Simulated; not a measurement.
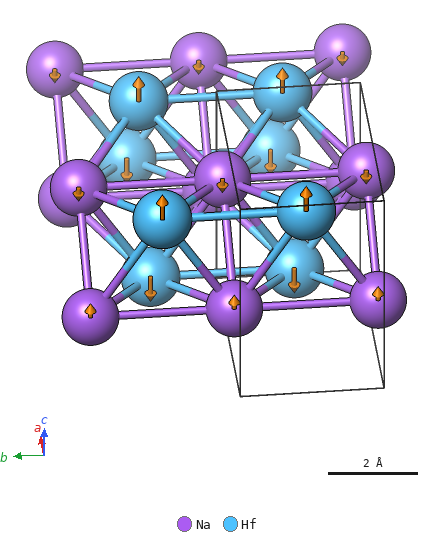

This is a relaxation of crystalline NaHf (built on the AuCd (B19)_51 type) (coarse preliminary run). The starting structure is drawn; orange arrows show the displacements (the part carried along by the change of the cell is left out), at their true length.

The picture is a ball-and-stick view of the cell of the calculation, repeated 2 × 2 × 1 with one cell outlined, seen from a free direction.

Case: AuCd (B19) type (Pmma, No. 51).

Method: DFT PBE, scalar-relativistic, plane waves, PAW. Settings: plane-wave cutoff 420 eV; k-point mesh 4 × 6 × 4; occupations gaussian; smearing width 0.1 eV; no spin polarisation; cell and atoms relaxed; force threshold 0.04 eV/Å; at most 70 steps.

> Atoms of which element are displaced furthest, and by how much?

Hafnium: up to 0.68 Å, against 0.37 Å for sodium.

> What happened in the run?

The largest moves relative to the cell, 0.68 Å, are those of Hf atoms. Largest moves by element: Hf 0.68 Å, Na 0.37 Å. Cell: a 4.927 → 5.269 Å (+6.9 %), b 3.261 → 2.935 Å (−10.0 %), c 5.031 → 6.824 Å (+35.6 %). Volume +30.6 %. Some distances before and after: Hf–Na 2.993 → 3.985 Å, Hf–Na 3.021 → 3.566 Å, Hf–Na 3.002 → 3.446 Å, Na–Na 3.261 → 2.935 Å. Bonds break: Hf–Na (2.99 → 3.99 Å). The space group stays Pmma (No. 51). After 10 accepted moves (13 points after the start) the energy has fallen by 411 meV per atom. Largest force component: 0.21 eV/Å at the start, 0.02 eV/Å at the end. The pressure goes from 10.97 to 0.07 GPa. The line search rejected the trial step at point 7 of the run. At 2 points the geometry stayed and the basis and grid were re-selected for the new cell (energy shift of 21.0 meV per atom at most each time). Cost: 61 s on 1 thread of Intel(R) Xeon(R) 6975P-C (Granite Rapids), on a shared host, peak memory 0.48 GiB.
